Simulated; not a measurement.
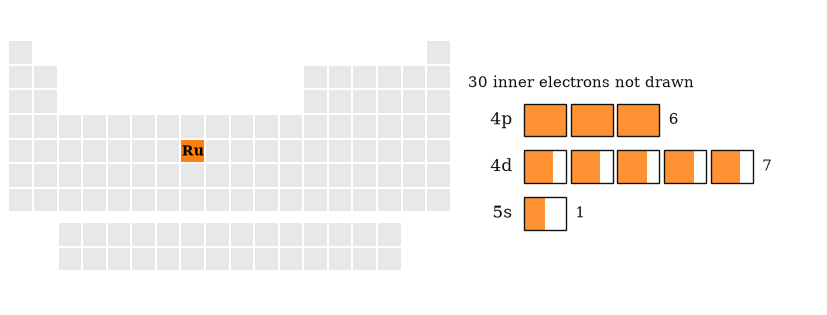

Left, the place of ruthenium in the periodic table; right, the outer shells as the input fills them: a box for each of the 2l + 1 orbitals, shaded by the share of the shell that is filled, with the electron count at the right.

## Atomic calculation, with input and output: Ru

System: the neutral ruthenium atom in the configuration [Kr] 4d7 5s1 (high spin).
Method: scalar-relativistic Kohn-Sham, PBE, spin-polarised, spherical densities, point nucleus (the in-house radial solver).

## Input file
```
Z 44
configuration [Kr] 4d7 5s1
relativity scalar-relativistic
functional pbe,pbe
spin polarised
nucleus point
c 137.035999084
```

Energies in input and log are in hartree, lengths in bohr.

## Log
```
1s      1   1.0000        -806.18167026
2s      1   1.0000        -115.91006910
2p      1   3.0000        -103.80635173
3s      1   1.0000         -20.40590691
3p      1   3.0000         -16.42934173
3d      1   5.0000         -10.03329703
4s      1   1.0000          -2.82935522
4p      1   3.0000          -1.73092391
4d      1   5.0000          -0.21921855
5s      1   1.0000          -0.17497050
1s      2   1.0000        -806.18125131
2s      2   1.0000        -115.89585894
2p      2   3.0000        -103.79559833
3s      2   1.0000         -20.39826179
3p      2   3.0000         -16.42067993
3d      2   5.0000         -10.02002980
4s      2   1.0000          -2.76193304
4p      2   3.0000          -1.65817951
4d      2   2.0000          -0.14105919
5s      2   0.0000          -0.11990440
Etot -4530.824636127063
Ekin 4685.34554640338
Encl -10930.178853939635
Eh 1847.4664594037954
Exc -133.4577879946031
err 3.990699152339175e-09
it 14
```

## Orbitals

| orbital | occupation | energy (eV) | ⟨r⟩ (bohr) | outer maximum (bohr) |
| --- | --- | --- | --- | --- |
| 1s up | 1 | −21937.3 | 0.03344 | 0.0217 |
| 1s down | 1 | −21937.3 | 0.03344 | 0.0217 |
| 2s up | 1 | −3154.1 | 0.1457 | 0.123 |
| 2s down | 1 | −3153.7 | 0.1457 | 0.123 |
| 2p up | 3 | −2824.7 | 0.1270 | 0.0982 |
| 2p down | 3 | −2824.4 | 0.1270 | 0.0982 |
| 3s up | 1 | −555.273 | 0.4027 | 0.362 |
| 3s down | 1 | −555.065 | 0.4027 | 0.362 |
| 3p up | 3 | −447.065 | 0.4030 | 0.355 |
| 3p down | 3 | −446.829 | 0.4030 | 0.355 |
| 3d up | 5 | −273.020 | 0.3842 | 0.301 |
| 3d down | 5 | −272.659 | 0.3841 | 0.301 |
| 4s up | 1 | −76.991 | 1.020 | 0.915 |
| 4s down | 1 | −75.156 | 1.017 | 0.913 |
| 4p up | 3 | −47.101 | 1.130 | 0.984 |
| 4p down | 3 | −45.121 | 1.126 | 0.981 |
| 4d up | 5 | −5.965 | 1.689 | 1.22 |
| 5s up | 1 | −4.761 | 3.300 | 2.70 |
| 4d down | 2 | −3.838 | 1.728 | 1.21 |
| 5s down | 0 | −3.263 | 3.518 | 2.80 |

## Slater integrals of the outer shells (hartree)

| integral | value |
| --- | --- |
| F0(5s,5s) | 0.2742 |
| F0(5s,4d) | 0.3349 |
| G2(5s,4d) | 0.0674 |
| F0(5s,4p) | 0.3517 |
| G1(5s,4p) | 0.0197 |
| F0(5s,4s) | 0.3545 |
| G0(5s,4s) | 0.0125 |
| F0(4d,4d) | 0.5442 |
| F2(4d,4d) | 0.2628 |
| F4(4d,4d) | 0.1689 |
| F0(4d,4p) | 0.6397 |
| F2(4d,4p) | 0.3015 |
| G1(4d,4p) | 0.3717 |
| G3(4d,4p) | 0.2250 |

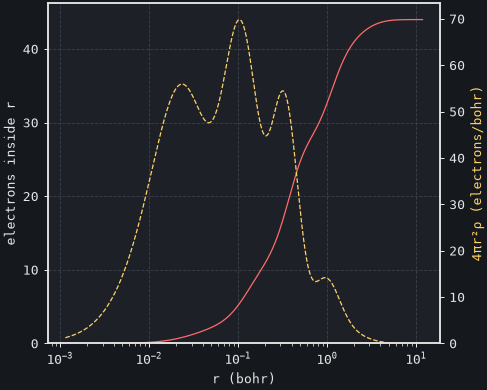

The number of electrons inside radius r (solid) and the radial density 4πr²ρ (dashed). The count levels off at 44 electrons. Half of them lie within 0.424 bohr, 90 % within 1.70 bohr and 99 % within 3.89 bohr. The radial density has minima at 0.0469, 0.206 and 0.752 bohr, where the count stands at 2.0, 11.1 and 29.2; these part the shells that the density resolves.

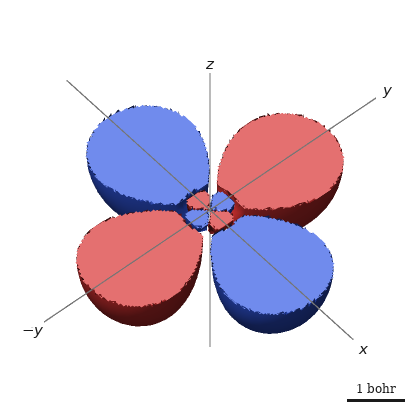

The 4d(x²−y²) orbital of down spin. The surface of constant |ψ| that holds about 80 % of the electron is drawn, blue where ψ is positive and red where it is negative, with the half in front of the xy plane cut away and the cut face painted. The radial function comes from the spherical calculation and is multiplied by a real spherical harmonic; the overall sign is chosen so that the largest lobe of P(r) is positive; at the scalar-relativistic level it is the large component. It has two nodal planes at 45° to x and y and 1 radial node, at r = 0.483 bohr. The outermost maximum of P² lies at 1.21 bohr, ⟨r⟩ = 1.73 bohr, 90 % of the charge lies within 2.88 bohr, and the eigenvalue is −3.84 eV, with 2 electrons in the shell for this spin.

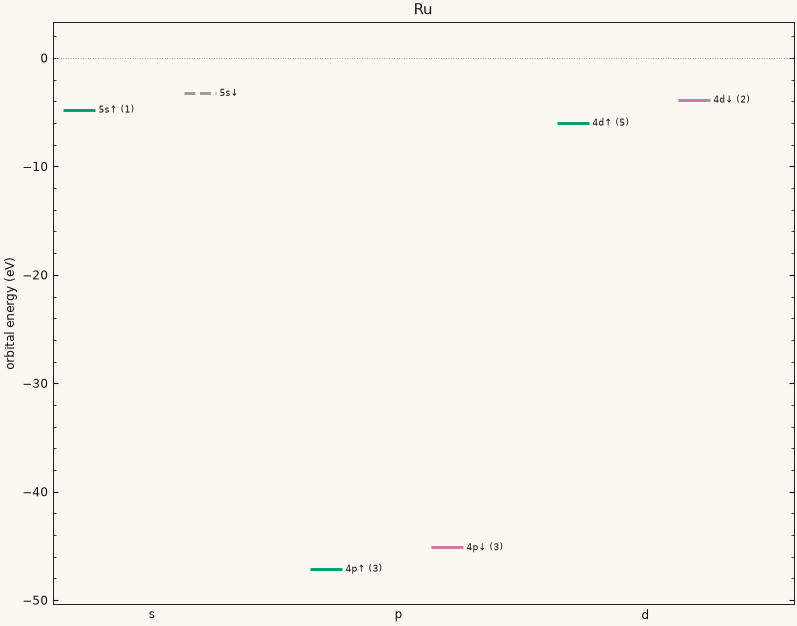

The outer levels are drawn by angular momentum (occupations in brackets, up spins at the left of each column and down spins at the right, empty levels dashed). The highest occupied level is 4d down at −3.84 eV. From the top down the occupied levels run 4d down (−3.84 eV), 5s up (−4.76 eV), 4d up (−5.97 eV), 4p down (−45.1 eV), 4p up (−47.1 eV). The lowest empty level drawn is 5s down at −3.26 eV. The largest exchange splitting (down less up) among the shells drawn in both spins is that of 4d, 2.13 eV.

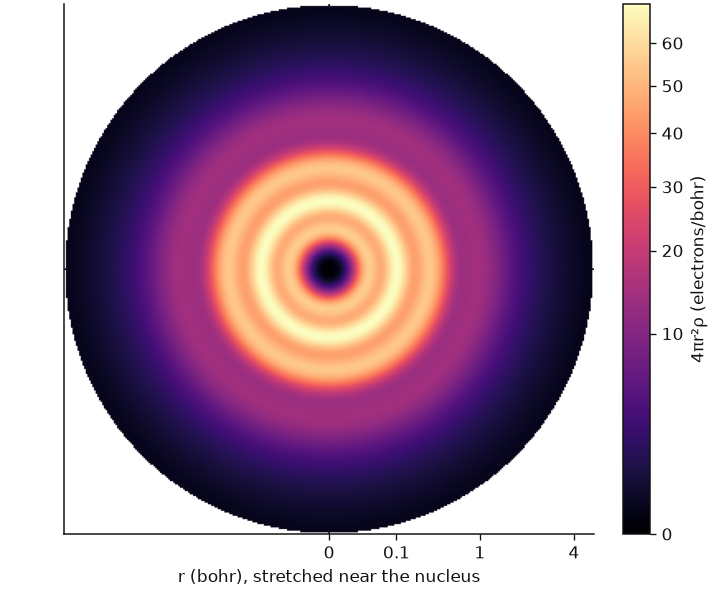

The radial density 4πr²ρ as a disc about the nucleus, with the radius drawn as r to the power 0.35. There are 4 maxima, at r = 0.0236, 0.103, 0.317 and 0.949 bohr, parted by minima at 0.0469, 0.206 and 0.752 bohr, inside which lie 2.0, 11.1 and 29.2 electrons. The configuration has 5 principal shells, so not every shell has a maximum of its own.

## Key numbers

| quantity | value |
| --- | --- |
| outcome | converged |
| total energy | −4530.8246 hartree |
| kinetic energy | 4685.3455 hartree |
| electron–nucleus energy | −10930.1789 hartree |
| Hartree energy | 1847.4665 hartree |
| exchange–correlation energy | −133.457788 hartree |
| radius at density 0.001 e/bohr³ | 4.47 bohr |
| SCF iterations | 14 |
| hardware | 1 CPU thread, shared host |

Timing: the run behind this needed 0.2 s of wall time on one thread (processor not recorded).
